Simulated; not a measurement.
# The band structure of As under strain

A single layer of As with a hexagonal cell, 1.4 Å from its lowest to its highest nuclei, a = 3.544 Å in the plane. Computed with PBEsol (a plane-wave cutoff of 420 eV and 12 × 12 × 1 k-points). Changes of the cell edges count from the unstrained cell. Each panel has its zero at its own valence-band top.

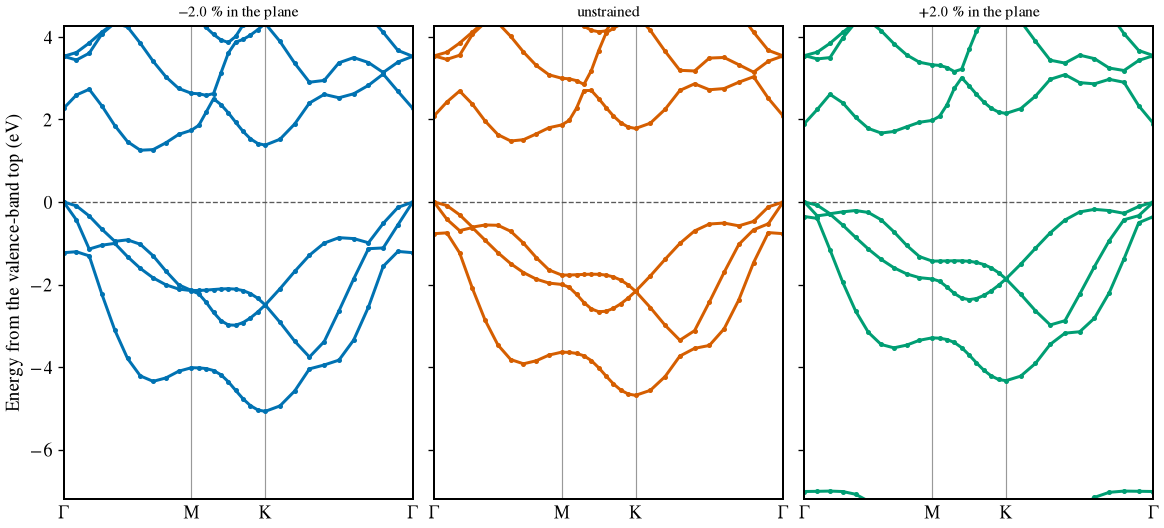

| cell | gap on the path (eV) | smallest vertical gap (eV) | valence top | conduction bottom |
| --- | --- | --- | --- | --- |
| −2.0 % in the plane | 1.25 | 2.27 | Γ | between M and Γ (about 40 % of the way from M) |
| unstrained | 1.48 | 2.09 | Γ | between M and Γ (about 40 % of the way from M) |
| +2.0 % in the plane | 1.67 | 1.90 | Γ | between M and Γ (about 40 % of the way from M) |

The gap on this path is largest at +2.0 % in the plane, 1.67 eV, and smallest at −2.0 % in the plane, 1.25 eV. PBEsol as a rule gives too small a gap, so the measured one is probably larger. The run leaves out spin–orbit coupling, which splits some of these bands by up to a few tenths of an eV.

What the underlying runs cost (SCF and bands, PBEsol, As, 2 atoms, k-mesh 12×12×1, cutoff 420 eV): 3 runs, 10 to 12 s each, on 16 threads of Arm Neoverse V2, shared host.
